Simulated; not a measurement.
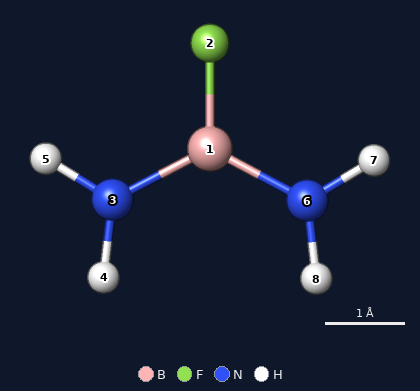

*The starting structure (ball-and-stick view, seen on its broad side; atoms are numbered from 1 in the order of the input).*

Bond lengths as drawn: B–F 1.34 Å, B–N 1.41 Å and H–N 1.00 Å.

**Molecular dynamics of BN2H4F (part 1 of 2)**

BN2H4F, computed with RHF/def2-SVP.

One setting was made poor on purpose. It belongs to a series of runs on one base structure; here: dynamics from the start. Figures and captions count atoms from 1; the log counts them from 0 in places.

**The input**
```yaml
crystal:
  periodic: [false, false, false]
  atoms:
    - { symbol: B, position_ang: [-0.004575, 0.040427, -0.109633] }
    - { symbol: F, position_ang: [-0.018472, 0.163275, 1.224751] }
    - { symbol: "N", position_ang: [1.244597, 0.109776, -0.758922] }
    - { symbol: H, position_ang: [1.369701, 0.030791, -1.744293] }
    - { symbol: H, position_ang: [2.089145, 0.245617, -0.245403] }
    - { symbol: "N", position_ang: [-1.240172, -0.148799, -0.760998] }
    - { symbol: H, position_ang: [-2.095444, -0.189876, -0.248904] }
    - { symbol: H, position_ang: [-1.344781, -0.251211, -1.746599] }
basis:
  gaussian: { orbitals: def2-SVP }
hamiltonian:
  xc: hf
md:
  timestep: 2.5
  n_steps: 40
  ensemble: nvt_langevin
  temperature: 1000.0
  initial_velocities: maxwell_boltzmann
  seed: 125415
  friction: 0.02
```

Machine: 1 thread of Arm Neoverse V1, 24 GiB of memory available, shared host.

Launched with:
```bash
dft run input.yaml --threads 1 --pin off --max-ram 2048MiB --backend cpu --events-out ev --progress --plain --runs-dir out
```

**Log**
```
Engine: dft, aarch64-unknown-linux-gnu
Functional definition: HF
  exchange = exact_x
  correlation = 0
844 factors; integrals over basis functions are off by at most 4.4e-4 eV
mean field evaluation 1: about -6400.2785 eV, gradient 4.1e1 eV
mean field evaluation 2: about -6400.2808 eV, gradient 4.1e1 eV
mean field evaluation 4: about -6403.6280 eV, gradient 2.5e0 eV
mean field evaluation 8: about -6403.6487 eV, gradient 5.0e-5 eV
mean field -6403.64869532 eV, -235.3297490040 hartree, gradient 6.4e-5 eV, S^2 0.000000; 0 other end points of the search recorded, 0 dependent functions left out
the calculation of the forces begins
reference -6403.64869532 eV, -235.3297490040 hartree; 16, 16 occupied and 60, 60 virtual orbitals, 844 factors
md step     0: t =     0.00 fs  T =   875.0 K  F+E_penalty+E_count = -6403.64869532 eV  E_kin = 0.904820 eV  (23 SCF iters)
these checks for a lower state are left out or cut short: starts, cluster_reference, orbital_swaps, neighbouring_geometries, increment
844 factors; integrals over basis functions are off by at most 4.5e-4 eV
mean field -6402.96866192 eV, -235.3047582376 hartree, gradient 3.5e-5 eV, S^2 0.000000; 0 other end points of the search recorded, 0 dependent functions left out
[... from here on the field's lines of each further geometry are left out, up to the last ...]
md step     1: t =     2.50 fs  T =   880.7 K  F+E_penalty+E_count = -6402.96866192 eV  E_kin = 0.910703 eV  (30 SCF iters)
md step     2: t =     5.00 fs  T =   621.6 K  F+E_penalty+E_count = -6401.85476875 eV  E_kin = 0.642777 eV  (29 SCF iters)
md step     3: t =     7.50 fs  T =  1082.5 K  F+E_penalty+E_count = -6402.71121229 eV  E_kin = 1.119414 eV  (30 SCF iters)
md step     4: t =    10.00 fs  T =  2972.8 K  F+E_penalty+E_count = -6400.03424898 eV  E_kin = 3.074122 eV  (27 SCF iters)
md step     5: t =    12.50 fs  T = 14044.6 K  F+E_penalty+E_count = -6394.93953887 eV  E_kin = 14.523204 eV  (39 SCF iters)
md step     6: t =    15.00 fs  T = 10803.5 K  F+E_penalty+E_count = -6392.34735349 eV  E_kin = 11.171656 eV  (63 SCF iters)
md step     7: t =    17.50 fs  T =  9753.7 K  F+E_penalty+E_count = -6389.51378495 eV  E_kin = 10.086117 eV  (54 SCF iters)
md step     8: t =    20.00 fs  T = 13320.9 K  F+E_penalty+E_count = -6385.69030697 eV  E_kin = 13.774827 eV  (53 SCF iters)
md step     9: t =    22.50 fs  T =  9144.2 K  F+E_penalty+E_count = -6382.54002807 eV  E_kin = 9.455823 eV  (70 SCF iters)
md step    10: t =    25.00 fs  T =  7970.9 K  F+E_penalty+E_count = -6381.86839889 eV  E_kin = 8.242534 eV  (468 SCF iters)
md step    11: t =    27.50 fs  T =  9139.2 K  F+E_penalty+E_count = -6380.69586571 eV  E_kin = 9.450614 eV  (139 SCF iters)
md step    12: t =    30.00 fs  T =  8303.6 K  F+E_penalty+E_count = -6379.30458709 eV  E_kin = 8.586538 eV  (111 SCF iters)
md step    13: t =    32.50 fs  T =  8455.9 K  F+E_penalty+E_count = -6380.34349113 eV  E_kin = 8.744108 eV  (100 SCF iters)
md step    14: t =    35.00 fs  T =  8171.3 K  F+E_penalty+E_count = -6383.45397082 eV  E_kin = 8.449778 eV  (97 SCF iters)
md step    15: t =    37.50 fs  T = 24027.8 K  F+E_penalty+E_count = -6376.40678304 eV  E_kin = 24.846670 eV  (97 SCF iters)
md step    16: t =    40.00 fs  T = 90897.3 K  F+E_penalty+E_count = -6375.29021549 eV  E_kin = 93.995067 eV  (220 SCF iters)
md step    17: t =    42.50 fs  T = 83109.7 K  F+E_penalty+E_count = -6374.94966027 eV  E_kin = 85.942107 eV  (126 SCF iters)
md step    18: t =    45.00 fs  T = 73493.9 K  F+E_penalty+E_count = -6374.88887019 eV  E_kin = 75.998534 eV  (125 SCF iters)
md step    19: t =    47.50 fs  T = 67069.1 K  F+E_penalty+E_count = -6374.88765735 eV  E_kin = 69.354844 eV  (116 SCF iters)
md step    20: t =    50.00 fs  T = 60261.5 K  F+E_penalty+E_count = -6375.12194887 eV  E_kin = 62.315214 eV  (121 SCF iters)
md step    21: t =    52.50 fs  T = 55642.3 K  F+E_penalty+E_count = -6376.07492926 eV  E_kin = 57.538538 eV  (105 SCF iters)
md step    22: t =    55.00 fs  T = 50908.5 K  F+E_penalty+E_count = -6376.79683312 eV  E_kin = 52.643482 eV  (128 SCF iters)
md step    23: t =    57.50 fs  T = 45346.3 K  F+E_penalty+E_count = -6376.89616210 eV  E_kin = 46.891678 eV  (110 SCF iters)
md step    24: t =    60.00 fs  T = 39851.0 K  F+E_penalty+E_count = -6375.35238156 eV  E_kin = 41.209164 eV  (133 SCF iters)
md step    25: t =    62.50 fs  T = 37072.1 K  F+E_penalty+E_count = -6375.75170683 eV  E_kin = 38.335553 eV  (104 SCF iters)
md step    26: t =    65.00 fs  T = 33723.0 K  F+E_penalty+E_count = -6376.06645052 eV  E_kin = 34.872272 eV  (147 SCF iters)
md step    27: t =    67.50 fs  T = 31304.1 K  F+E_penalty+E_count = -6376.36161823 eV  E_kin = 32.370912 eV  (105 SCF iters)
md step    28: t =    70.00 fs  T = 28733.5 K  F+E_penalty+E_count = -6376.45871321 eV  E_kin = 29.712769 eV  (135 SCF iters)
md step    29: t =    72.50 fs  T = 24386.3 K  F+E_penalty+E_count = -6376.15630285 eV  E_kin = 25.217402 eV  (98 SCF iters)
md step    30: t =    75.00 fs  T = 21316.8 K  F+E_penalty+E_count = -6375.07371590 eV  E_kin = 22.043277 eV  (88 SCF iters)
md step    31: t =    77.50 fs  T = 19600.5 K  F+E_penalty+E_count = -6374.74830055 eV  E_kin = 20.268526 eV  (94 SCF iters)
md step    32: t =    80.00 fs  T = 18700.5 K  F+E_penalty+E_count = -6375.88148969 eV  E_kin = 19.337860 eV  (94 SCF iters)
md step    33: t =    82.50 fs  T = 17565.2 K  F+E_penalty+E_count = -6376.75811674 eV  E_kin = 18.163813 eV  (93 SCF iters)
md step    34: t =    85.00 fs  T = 15583.7 K  F+E_penalty+E_count = -6376.46566255 eV  E_kin = 16.114781 eV  (96 SCF iters)
md step    35: t =    87.50 fs  T = 13778.1 K  F+E_penalty+E_count = -6376.27160783 eV  E_kin = 14.247689 eV  (92 SCF iters)
md step    36: t =    90.00 fs  T = 14205.6 K  F+E_penalty+E_count = -6378.83425087 eV  E_kin = 14.689755 eV  (83 SCF iters)
md step    37: t =    92.50 fs  T = 14632.0 K  F+E_penalty+E_count = -6380.33744511 eV  E_kin = 15.130679 eV  (78 SCF iters)
md step    38: t =    95.00 fs  T = 16743.4 K  F+E_penalty+E_count = -6382.95780933 eV  E_kin = 17.314033 eV  (100 SCF iters)
md step    39: t =    97.50 fs  T = 3215788.5 K  F+E_penalty+E_count = -6341.51579810 eV  E_kin = 3325.382504 eV  (65 SCF iters)
the calculation of the forces begins
reference -6377.28074539 eV, -234.3607447169 hartree; 16, 16 occupied and 60, 60 virtual orbitals, 829 factors
829 factors; integrals over basis functions are off by at most 7.5e-4 eV
mean field evaluation 928: about -6377.2772 eV, gradient 6.3e-1 eV
mean field evaluation 960: about -6370.3984 eV, gradient 3.3e1 eV
mean field -6377.28074539 eV, -234.3607447169 hartree, gradient 2.2e-6 eV, S^2 0.000000; 2 other end points of the search recorded, 0 dependent functions left out
the calculation of the forces begins
reference -6377.28074539 eV, -234.3607447169 hartree; 16, 16 occupied and 60, 60 virtual orbitals, 829 factors
md step    40: t =   100.00 fs  T = 11649382.6 K  F+E_penalty+E_count = -6377.28074539 eV  E_kin = 12046.393446 eV  (221 SCF iters)
```

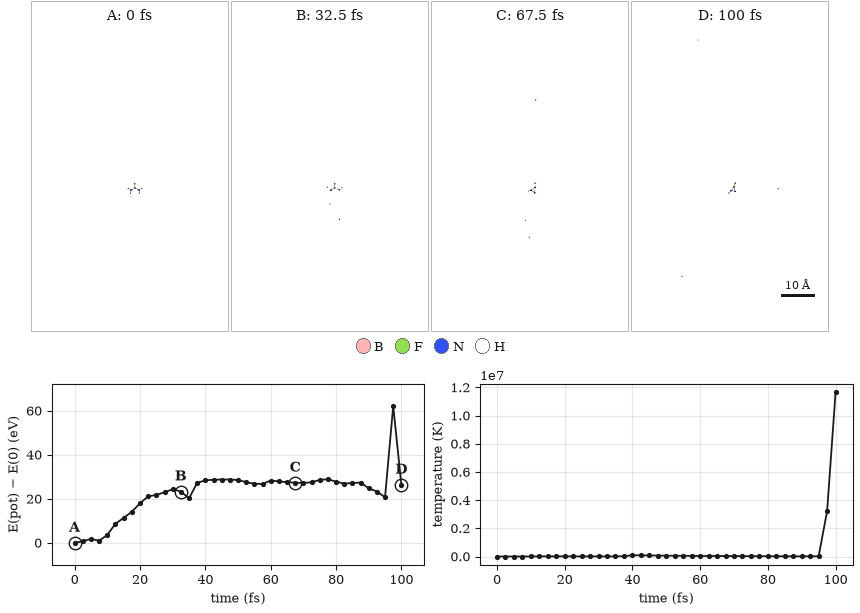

*Frames of the molecular dynamics (ball-and-stick, seen on its broad side) above the curves, on which the letters mark them.*

The trajectory kept here has 41 frames over 100 fs. The temperature starts at 875 K, ranges from 622 to 11649383 K and averages 734501 K over the second half. The potential energy ends 26.368 eV above its first value. After an unweighted best fit of the last frame on the first, the root-mean-square displacement is 22.17 Å, and H7 has moved furthest (43.76 Å).

```
Total energy: -6377.28074539 eV, -234.3607447169 hartree
Atom 0 at     0.336327     0.442453    -0.126634 Å, force     2.182712     1.405109    -9.116679 eV/Å
Atom 1 at     0.068423     0.422916     1.016132 Å, force    -1.465999    -1.047273     6.670482 eV/Å
Atom 2 at     0.900737     0.104373    -1.444992 Å, force     0.507479     0.932017     0.655040 eV/Å
Atom 3 at   -27.710358     4.198278    -2.544323 Å, force     0.005845    -0.001169     0.000720 eV/Å
Atom 4 at     1.522152    -0.147428    -2.264799 Å, force    -1.191306    -0.129883     1.360148 eV/Å
Atom 5 at     0.443019     1.291122    -1.296700 Å, force    -0.036076    -1.159841     0.428695 eV/Å
Atom 6 at    -4.624386   -26.887702    38.312692 Å, force    -0.000035     0.001188    -0.001835 eV/Å
Atom 7 at    21.269696     0.225778   -27.742108 Å, force    -0.002620    -0.000147     0.003429 eV/Å
Dipole moment:     3.355990     5.116708    -2.132401 e Å
```

**Trajectory as extended XYZ (Å, eV, eV/Å), 41 frames, from step=0 to step=40**
```
8
Properties=species:S:1:pos:R:3:forces:R:3 step=0 time_fs=0.0 energy=-6403.64869 temperature=875.0
B    -0.0046    0.0404   -0.1096    0.0005  -0.0008  -0.0023
F    -0.0185    0.1633    1.2248   -0.0001   0.0005   0.0018
N     1.2446    0.1098   -0.7589   -0.0007   0.0002   0.0010
H     1.3697    0.0308   -1.7443    0.0002   0.0001  -0.0006
H     2.0891    0.2456   -0.2454   -0.0001  -0.0002   0.0000
N    -1.2402   -0.1488   -0.7610   -0.0001   0.0004   0.0009
H    -2.0954   -0.1899   -0.2489    0.0002   0.0000   0.0001
H    -1.3448   -0.2512   -1.7466    0.0000  -0.0002  -0.0008
8
Properties=species:S:1:pos:R:3:forces:R:3 step=1 time_fs=2.5 energy=-6402.96866 temperature=880.7
B    -0.0357    0.0516   -0.1155    2.6517   0.0791   0.5418
F    -0.0025    0.1579    1.2347   -0.4081  -0.1317  -0.6401
N     1.2538    0.1104   -0.7642   -3.2925  -0.1947   2.0518
H     1.3175    0.1017   -1.7090    0.3145  -0.1016  -3.0973
H     2.0921    0.2531   -0.3148    1.6437   0.3569   1.2016
N    -1.2346   -0.1669   -0.7714   -3.3395  -0.7525   7.4521
H    -2.1580   -0.2585   -0.1898    3.2615   0.3473  -1.5304
H    -1.4857   -0.1013   -1.6439   -0.8313   0.3972  -5.9794
8
Properties=species:S:1:pos:R:3:forces:R:3 step=2 time_fs=5.0 energy=-6401.85477 temperature=621.6
B    -0.0481    0.0601   -0.1201    3.6206   0.2234   1.0578
F     0.0154    0.1461    1.2466   -0.5701  -0.1900  -1.0811
N     1.2453    0.1107   -0.7637    1.3179   0.8196  -2.7230
H     1.3001    0.1656   -1.8597   -0.0481  -0.2651   3.8308
H     2.1821    0.3017   -0.2958   -2.7098  -0.4093  -1.0636
N    -1.2474   -0.1859   -0.7440   -2.0122   1.5025  -7.7107
H    -2.0269   -0.3204   -0.2213   -2.5250  -0.3835   1.9240
H    -1.6817    0.0742   -1.9037    2.9266  -1.2976   5.7658
8
Properties=species:S:1:pos:R:3:forces:R:3 step=3 time_fs=7.5 energy=-6402.71121 temperature=1082.5
B    -0.0302    0.0635   -0.1202    1.8372  -0.1464   1.0546
F     0.0332    0.1304    1.2611   -0.4854  -0.1976  -1.6129
N     1.2449    0.1135   -0.7750   -0.8308   0.3061   1.0748
H     1.2930    0.2058   -1.7441    0.0508  -0.0638  -1.3851
H     2.1199    0.3427   -0.3428   -0.4348  -0.0105   0.2923
N    -1.2694   -0.1890   -0.7433   -2.2131   1.5739  -4.7628
H    -2.0359   -0.4069   -0.1505   -0.3904   0.0695   0.2070
H    -1.6796    0.1252   -1.8199    2.4665  -1.5311   5.1322
8
Properties=species:S:1:pos:R:3:forces:R:3 step=4 time_fs=10.0 energy=-6400.03425 temperature=2972.8
B     0.0049    0.0611   -0.1080   -1.5135  -0.7275   0.5064
F     0.0511    0.1151    1.2723   -0.3038  -0.1771  -1.7880
N     1.2370    0.1166   -0.7820   -3.0528  -1.0896   4.3198
H     1.2951    0.2415   -1.6780    0.0596   0.5160  -6.4943
H     2.0412    0.3974   -0.3761    2.7397   0.9012   2.0339
N    -1.3003   -0.1788   -0.7620    8.8668  -9.0105  31.6131
H    -2.0572   -0.4872   -0.0929    1.5904   0.9413  -1.8758
H    -1.5019    0.0379   -1.4483   -8.3863   8.6462 -28.3150
8
Properties=species:S:1:pos:R:3:forces:R:3 step=5 time_fs=12.5 energy=-6394.93954 temperature=14044.6
B     0.0288    0.0527   -0.0873   -2.0915  -0.1992   0.3019
F     0.0725    0.1010    1.2718   -0.1162  -0.1472  -0.8558
N     1.2166    0.1174   -0.7741    5.5044   2.9454  -4.9435
H     1.2979    0.3049   -1.9779   -0.7022  -1.0731   5.9932
H     2.1499    0.5120   -0.2955   -3.7195  -1.5775  -1.6727
N    -1.2962   -0.2038   -0.6468    6.6375   3.2565  -5.7328
H    -1.9763   -0.5122   -0.1425   -6.3913  -1.9955   3.0463
H    -1.8271    0.4427   -2.7463    0.8787  -1.2095   3.8634
8
Properties=species:S:1:pos:R:3:forces:R:3 step=6 time_fs=15.0 energy=-6392.34735 temperature=10803.5
B     0.0342    0.0401   -0.0714    0.3145  -1.0220   0.3070
F     0.0978    0.0880    1.2616   -0.0122   0.2612   0.3463
N     1.2272    0.1330   -0.7822    1.3356   1.4696  -4.5539
H     1.2427    0.2720   -1.9138   -0.0858  -0.6074   4.8238
H     2.0544    0.5239   -0.3098   -1.0526  -0.5887  -0.7318
N    -1.2691   -0.2078   -0.5616   -5.7077  -0.7838   1.5618
H    -2.2625   -0.6660   -0.0126    4.8295   1.7548  -2.9054
H    -2.0949    0.7486   -3.7684    0.3788  -0.4837   1.1521
8
Properties=species:S:1:pos:R:3:forces:R:3 step=7 time_fs=17.5 energy=-6389.51379 temperature=9753.7
B     0.0327    0.0269   -0.0622    2.1068  -0.9998   0.2400
F     0.1245    0.0750    1.2501    0.5267   0.5270   1.4789
N     1.2451    0.1585   -0.8098   -7.3558  -4.1226  18.7386
H     1.1778    0.1879   -1.5908   -0.9205   1.0988 -22.7436
H     1.9140    0.4921   -0.3411    7.0494   3.1868   3.9520
N    -1.2677   -0.2137   -0.4767   -6.7588  -1.5715  -0.2951
H    -2.2726   -0.7298   -0.0604    5.2069   2.0446  -1.8287
H    -2.3151    1.0044   -4.6916    0.1453  -0.1632   0.4580
8
Properties=species:S:1:pos:R:3:forces:R:3 step=8 time_fs=20.0 energy=-6385.69031 temperature=13320.9
B     0.0397    0.0195   -0.0557   -0.1555  -0.7925  -0.0783
F     0.1548    0.0630    1.2451    0.5568   0.4688   2.2590
N     1.2256    0.1716   -0.7617    3.9737   1.9601  -2.6788
H     1.0798    0.1789   -2.6209    0.6196   0.2752   5.5633
H     2.1869    0.6620   -0.1431   -4.4581  -2.2208  -3.6389
N    -1.2997   -0.2278   -0.4048    6.7294   5.9862  -4.2112
H    -2.0076   -0.6951   -0.1820   -7.3440  -5.5961   2.5314
H    -2.5101    1.2220   -5.5554    0.0782  -0.0810   0.2535
8
Properties=species:S:1:pos:R:3:forces:R:3 step=9 time_fs=22.5 energy=-6382.54003 temperature=9144.2
B     0.0505    0.0152   -0.0538   -0.3945  -0.5615   0.9553
F     0.1828    0.0531    1.2495    0.3256   0.2465   2.4189
N     1.2156    0.1975   -0.7304    5.3708   1.8359  -1.6577
H     1.0342    0.1819   -3.2740    0.1410   0.2352   2.9825
H     2.1638    0.6968   -0.1703   -4.3617  -2.0667  -2.9782
N    -1.3050   -0.2184   -0.3613   -5.9272  -3.0581  -1.0852
H    -2.1922   -1.0061   -0.1313    4.7728   3.4264  -0.8193
H    -2.6812    1.4044   -6.3744    0.0732  -0.0577   0.1839
8
Properties=species:S:1:pos:R:3:forces:R:3 step=10 time_fs=25.0 energy=-6381.86840 temperature=7970.9
B     0.0633    0.0133   -0.0475    3.1425   0.0851   1.7246
F     0.2110    0.0462    1.2669   -0.9200  -0.0872   3.2802
N     1.2249    0.2301   -0.7120  -15.2781  -4.9263  -9.7968
H     0.9850    0.2037   -3.7318   -0.2026   0.0926  -0.0791
H     1.8931    0.5868   -0.3741   13.0529   5.1402   7.1260
N    -1.3359   -0.2231   -0.3287   -3.5326  -4.1159  -2.9276
H    -2.0956   -1.1032   -0.1334    3.5195   3.8903   0.4743
H    -2.8413    1.5493   -7.1549    0.2183  -0.0789   0.1984
8
Properties=species:S:1:pos:R:3:forces:R:3 step=11 time_fs=27.5 energy=-6380.69587 temperature=9139.2
B     0.0958    0.0095   -0.0341   -0.5690  -0.2044   3.6874
F     0.2388    0.0432    1.2978   -1.2962  -0.3070   2.1892
N     1.1655    0.2404   -0.7356    5.6463   3.5743  -2.5154
H     0.9060    0.2351   -4.1911   -0.1770   0.0691  -0.1332
H     2.4141    0.7594   -0.1577   -5.6608  -3.1293  -2.0055
N    -1.3826   -0.2440   -0.3134    7.2193   8.8290  -5.5237
H    -1.8289   -0.9556   -0.0815   -5.3453  -8.7639   4.1266
H    -3.0076    1.6669   -7.9097    0.1827  -0.0677   0.1747
8
Properties=species:S:1:pos:R:3:forces:R:3 step=12 time_fs=30.0 energy=-6379.30459 temperature=8303.6
B     0.1275   -0.0028   -0.0045   -1.5260   0.0467   3.8489
F     0.2603    0.0457    1.3279   -1.1808  -0.5046   1.6959
N     1.1296    0.2670   -0.7653    5.8022   2.5976  -2.7705
H     0.8114    0.2529   -4.6765   -0.1562   0.0620  -0.1394
H     2.5662    0.7340   -0.0836   -5.2577  -2.2153  -1.9268
N    -1.3973   -0.2220   -0.3221   -0.3328  -5.0796   1.2660
H    -1.8997   -1.3165    0.2495    2.4923   5.1539  -2.1329
H    -3.1737    1.7609   -8.6405    0.1589  -0.0607   0.1587
8
Properties=species:S:1:pos:R:3:forces:R:3 step=13 time_fs=32.5 energy=-6380.34349 temperature=8455.9
B     0.1487   -0.0117    0.0469   -1.3707   0.8121   0.6954
F     0.2790    0.0515    1.3552   -0.7045  -0.6097   2.1243
N     1.1133    0.3017   -0.8028    4.8620   1.6537   0.1310
H     0.7270    0.2645   -5.1631   -0.1408   0.0563  -0.1368
H     2.3737    0.5764   -0.1428   -5.7321  -1.7838  -2.6523
N    -1.4121   -0.2223   -0.3286    1.3070  -5.2622   2.7231
H    -1.8070   -1.3678    0.4412    1.6371   5.1892  -3.0306
H    -3.3375    1.8412   -9.3329    0.1420  -0.0554   0.1459
```

Time and hardware: the run behind this (8 atoms in its input) took 54 s (wall time) on one thread of Arm Neoverse V1. The machine was shared, and the program was a development build.
